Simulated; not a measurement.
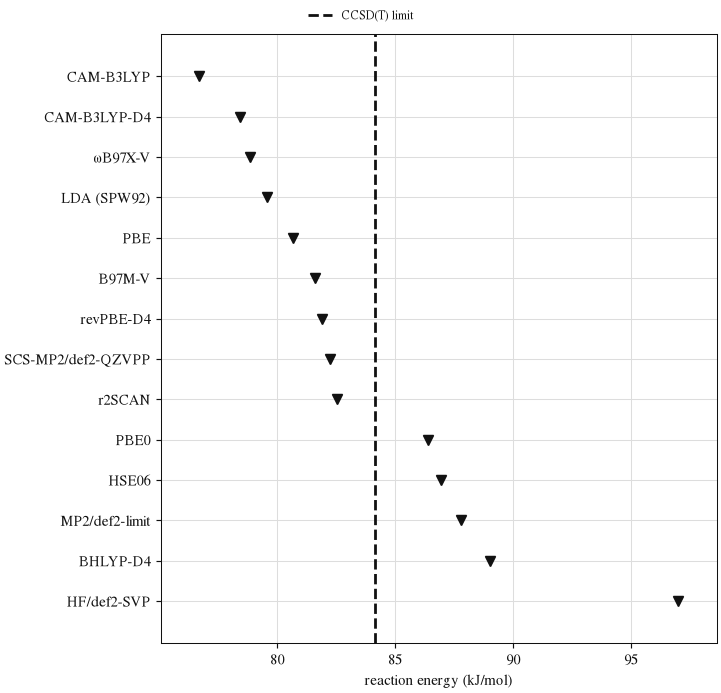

Electronic reaction energy of C₂H₆ClNSn (C[N](C)[Sn][Cl]) [singlet] + H₂O (O) → C₂H₇NOSn (C[N](C)[Sn][OH]) [singlet] + HCl (Cl) (SMILES in brackets) at several levels (functionals in def2-TZVPP unless a basis is named), isolated molecules at PBE0-D4 triple-zeta geometries, minima by their frequencies, no zero-point or thermal terms. The line is frozen-core CCSD(T) at the basis limit (MP2 extrapolated from triple and quadruple zeta, plus CCSD(T) less MP2 in a smaller set). No dispersion term is added to CAM-B3LYP, PBE, r2SCAN, PBE0 and HSE06. The distance of SCS-MP2/def2-QZVPP and HF/def2-SVP to the limit includes basis error. Core potentials past Kr. The limit lies 5.4 kJ/mol from CCSD(T)/def2-TZVPP, so the line itself is uncertain by a part of that.

> What range do the values span, the line included?

From 76.7 kJ/mol (CAM-B3LYP) to 97.0 kJ/mol (HF/def2-SVP).

> What do zero-point energy and temperature add?

Zero-point change −8.9 kJ/mol; at 298.15 K and 1 bar the CCSD(T) limit plus thermal terms gives an enthalpy of reaction of 75.2 and a free energy of 74.5 kJ/mol (harmonic PBE0-D4 modes, ideal gas).

Caveats: outer-core shells are correlated without core-valence functions, which makes the correlated values less sure; spin-orbit coupling is left out, and with Sn it can shift these values; one conformer of each flexible molecule.
